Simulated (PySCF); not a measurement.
# AsH$_{3}$: one change and its effect

System: AsH$_{3}$ (arsine), SMILES [AsH3].
Method of run A: TDDFT PBE/def2-SVPD, vertical, gas phase, core orbitals frozen in the response (PySCF 2.14.0).

The geometry comes from this level: PBE0-D3(BJ)/def2-SVP. Text and figures count atoms from 1; the logs count them from 0 in places.

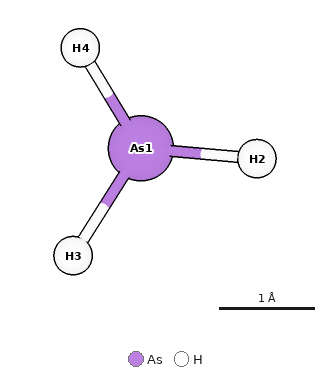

Figure 1. The input geometry (ball-and-stick view, seen on its broad side; atoms are numbered from 1 in the order of the input). Bond lengths as drawn: As–H 1.53 Å.

### Input, run A
```
{"job": {"kind": "uv", "xc": "PBE", "basis": "def2-SVPD", "ip": true}, "charge": 0, "multiplicity": 1}
As     0.048499    -0.029665     0.648231
H     -0.140851     1.243620    -0.169535
H     -0.965981    -0.789434    -0.199980
H      1.206881    -0.486901    -0.231971
```

The first line tells a small driver script what to run in PySCF; the rest is the geometry in Å.

Command:
```bash
OMP_NUM_THREADS=1 python <driver script> task.json out
```

Hardware: 1 CPU thread, shared host.

### Output (run A)
```
coarse grid: 14752 points
cycle   1  E = -2237.0322286750  dE = -8.601e-01  |g| = 2.637e-01  |ddm| = 1.935e+00
cycle   2  E = -2237.0359697179  dE = -3.741e-03  |g| = 2.158e-01  |ddm| = 6.179e-01
cycle   3  E = -2237.0401132029  dE = -4.143e-03  |g| = 1.143e-02  |ddm| = 1.900e-01
cycle   4  E = -2237.0401538563  dE = -4.065e-05  |g| = 2.830e-03  |ddm| = 3.632e-02
cycle   5  E = -2237.0401558667  dE = -2.010e-06  |g| = 4.200e-04  |ddm| = 4.843e-03
final grid: 29192 points
cycle   6  E = -2237.0401535570  dE =  4.645e-08  |g| = 6.011e-04  |ddm| = 1.998e-03
cycle   7  E = -2237.0401534494  dE =  1.076e-07  |g| = 9.099e-04  |ddm| = 2.472e-03
cycle   8  E = -2237.0401536792  dE = -2.298e-07  |g| = 5.372e-05  |ddm| = 1.413e-03
cycle   9  E = -2237.0401536802  dE = -9.741e-10  |g| = 2.290e-06  |ddm| = 7.373e-05
converged SCF energy = -2237.0401536802

Static polarisability (au): isotropic 35.440, principal 35.069 35.071 36.180

Singlet excitations
state   eV       nm        f      main configurations
  1   6.5787    188.5   0.13817   H->L+2 0.99
  2   7.0143    176.8   0.06112   H->L 0.93
  3   7.0148    176.7   0.06115   H->L+1 0.93
  4   8.6911    142.7   0.00000   H-1->L+1 0.50, H-2->L 0.50
  5   8.8325    140.4   0.06928   H-1->L+2 0.80
  6   8.8331    140.4   0.06924   H-2->L+2 0.81
  7   9.1707    135.2   0.00578   H->L+3 0.59, H->L+4 0.12, H-2->L+1 0.10
  8   9.1708    135.2   0.00579   H->L+4 0.59, H->L+3 0.12, H-2->L 0.10
  9   9.3151    133.1   0.01904   H->L+5 0.62, H-1->L 0.18, H-2->L+1 0.18
 10   9.8009    126.5   0.45936   H->L+3 0.23, H-2->L+1 0.23, H-1->L 0.22

Triplet excitations (Tamm-Dancoff, eV): 5.7757 5.7761 6.1802 7.7466
Vertical ionisation energy (delta-SCF) = 10.3804 eV
```

Run B used a changed input.

### The two runs side by side

```csv
quantity,run A,run B
outcome,converged,converged
total energy (hartree),−2237.040154,−2237.364569
HOMO (eV),−6.67,−8.80
LUMO (eV),−0.26,0.98
dipole moment (D),0.28,0.29
lowest excitation (eV),6.58,7.06
SCF iterations,9,9
strongest computed line (eV),9.80,10.29
basis functions,62,62
wall time (shared host),3 s,2.4 s
```

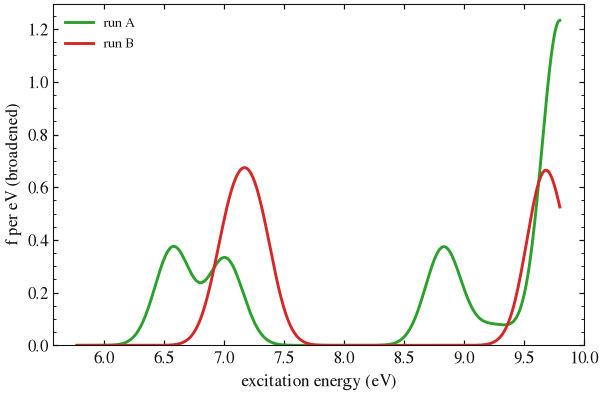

Figure 2. Absorption of the two runs from their computed states, each broadened by a Gaussian of 0.35 eV full width; the range ends where the shorter list of states ends.

Which change of the input explains these differences?

The change (lines with − go, lines with + come):
```diff
-"xc": "PBE"
+"xc": "BHandHLYP"
```

The total energies belong to different methods, so their difference says nothing on which is more stable or more accurate. The HOMO goes from −6.67 to −8.80 eV. The LUMO goes from −0.26 to 0.98 eV. The lowest excitation goes from 6.58 to 7.06 eV. The strongest computed line goes from 9.80 to 10.29 eV. The functional changes from PBE to BHandHLYP. Exact exchange removes part of the self-interaction error of semilocal functionals, which pushes filled and empty levels apart. The number of SCF iterations is the same.

### Output (run B)
```
coarse grid: 14752 points
cycle   1  E = -2237.3605441664  dE = -9.442e-01  |g| = 1.319e-01  |ddm| = 1.810e+00
cycle   2  E = -2237.3639716604  dE = -3.427e-03  |g| = 7.059e-02  |ddm| = 3.367e-01
cycle   3  E = -2237.3645480550  dE = -5.764e-04  |g| = 8.900e-03  |ddm| = 7.352e-02
cycle   4  E = -2237.3645700257  dE = -2.197e-05  |g| = 3.647e-03  |ddm| = 2.889e-02
cycle   5  E = -2237.3645736300  dE = -3.604e-06  |g| = 4.112e-04  |ddm| = 7.089e-03
final grid: 29192 points
cycle   6  E = -2237.3645692690  dE = -6.783e-08  |g| = 2.701e-04  |ddm| = 1.591e-03
cycle   7  E = -2237.3645692783  dE = -9.256e-09  |g| = 2.364e-04  |ddm| = 7.507e-04
cycle   8  E = -2237.3645692856  dE = -7.324e-09  |g| = 1.446e-05  |ddm| = 3.289e-04
cycle   9  E = -2237.3645692857  dE = -1.105e-10  |g| = 4.135e-06  |ddm| = 3.571e-05
converged SCF energy = -2237.3645692857

Static polarisability (au): isotropic 34.308, principal 34.147 34.149 34.629

Singlet excitations
state   eV       nm        f      main configurations
  1   7.0626    175.6   0.15716   H->L 0.99
  2   7.2736    170.5   0.08307   H->L+1 0.94
  3   7.2742    170.4   0.08311   H->L+2 0.94
  4   9.3642    132.4   0.00000   H-1->L+2 0.49, H-2->L+1 0.49
  5   9.6522    128.5   0.06059   H-1->L 0.70, H->L+4 0.28
  6   9.6527    128.4   0.05916   H-2->L 0.69, H->L+3 0.28
  7   9.6867    128.0   0.05490   H->L+4 0.54, H-1->L 0.19, H-2->L+1 0.11
  8   9.6869    128.0   0.05630   H->L+3 0.53, H-2->L 0.20, H-1->L+1 0.11
  9   9.8706    125.6   0.04224   H->L+5 0.69, H-1->L+1 0.15, H-2->L+2 0.15
 10  10.2888    120.5   0.49575   H-1->L+1 0.29, H-2->L+2 0.29, H->L+4 0.09

Triplet excitations (Tamm-Dancoff, eV): 5.8713 5.8717 6.6355 8.0913
Vertical ionisation energy (delta-SCF) = 10.3538 eV
```

For both runs: Spin–orbit coupling is left out, which matters for the heavy atoms.

Hardware for the timed runs behind this: one thread of Arm Neoverse V1. The machines were shared with other jobs.
